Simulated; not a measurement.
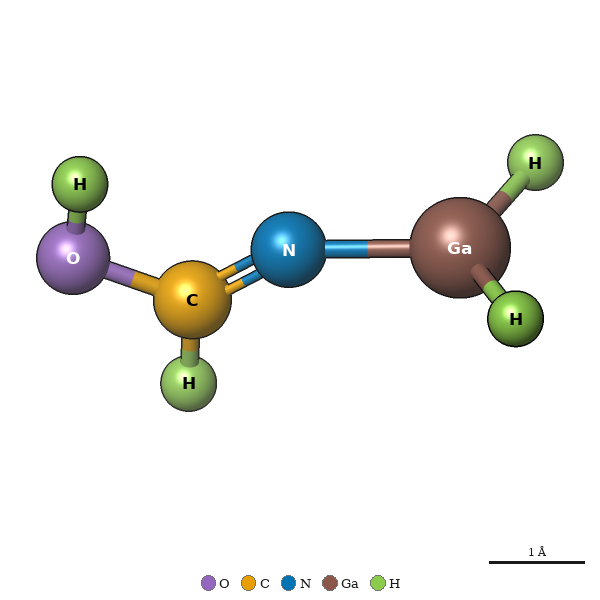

The picture shows the input geometry.

Input:

```yaml
crystal:
  periodic: [false, false, false]
  atoms:
    - {symbol: O, position_ang: [0.476825, 2.206783, 0.496015]}
    - {symbol: C, position_ang: [0.705863, 0.889551, 0.320998]}
    - {symbol: N, position_ang: [-0.159408, 0.067209, -0.023828]}
    - {symbol: Ga, position_ang: [-0.607275, -1.643414, -0.428797]}
    - {symbol: H, position_ang: [-0.460262, 2.351865, 0.302325]}
    - {symbol: H, position_ang: [1.760743, 0.684895, 0.532024]}
    - {symbol: H, position_ang: [-1.175719, -2.511797, 0.736442]}
    - {symbol: H, position_ang: [-0.540766, -2.045082, -1.935170]}
basis:
  gaussian: {orbitals: def2-SVP}
hamiltonian: {xc: {name: revPBE}}
md: {timestep: 0.5 fs, n_steps: 50, ensemble: nvt_nose_hoover, temperature: 1500, initial_velocities: maxwell_boltzmann, seed: 763}
```

Command:

```sh
dft run in.yaml --threads 2 --pin off --events-out ev --progress --plain --max-ram 4352MiB
```

Result (its end):

```
mean field -57001.11190952 eV, -2094.7522259336 hartree, gradient 2.0e-5 eV, S^2 0.000000; 1 other end points of the search recorded, 0 dependent functions left out
the calculation of the forces begins
reference -57001.11195744 eV, -2094.7522276946 hartree; 28, 28 occupied and 66, 66 virtual orbitals, 1060 factors
md step    50: t =    25.00 fs  T =  1020.7 K  F+E_penalty+E_count = -57001.11190952 eV  E_kin = 0.791625 eV  conserved = -57000.33889964 eV  (30 SCF iters)
Total energy: -57001.11195744 eV, -2094.7522276946 hartree
Atom 0 at     0.498608     2.209417     0.532378 Å, force     0.354898     0.141478    -0.224015 eV/Å
Atom 1 at     0.712908     0.897004     0.315163 Å, force    -1.294976    -3.076648     1.777721 eV/Å
Atom 2 at    -0.216012     0.090672    -0.141030 Å, force     2.047520     2.568841     0.464921 eV/Å
Atom 3 at    -0.600959    -1.644261    -0.418027 Å, force    -0.235529    -1.191202    -0.585376 eV/Å
Atom 4 at    -0.413894     2.373298     0.199954 Å, force     0.052697     0.040173    -0.100578 eV/Å
Atom 5 at     1.610738     0.458760     0.977249 Å, force    -0.948700     1.272738    -1.665435 eV/Å
Atom 6 at    -0.851549    -2.657458     0.771367 Å, force    -0.052534     0.119622     0.109604 eV/Å
Atom 7 at    -0.841283    -2.092777    -1.936918 Å, force     0.076624     0.124998     0.223159 eV/Å
Dipole moment:     0.054295     0.140418     0.103251 e Å
```

Self-consistency was reached.

Run time: the run behind this (8 atoms in its input) took 28 s on 2 threads of AMD EPYC 9R45. The host was shared, so the time is rough. The program was a development build.
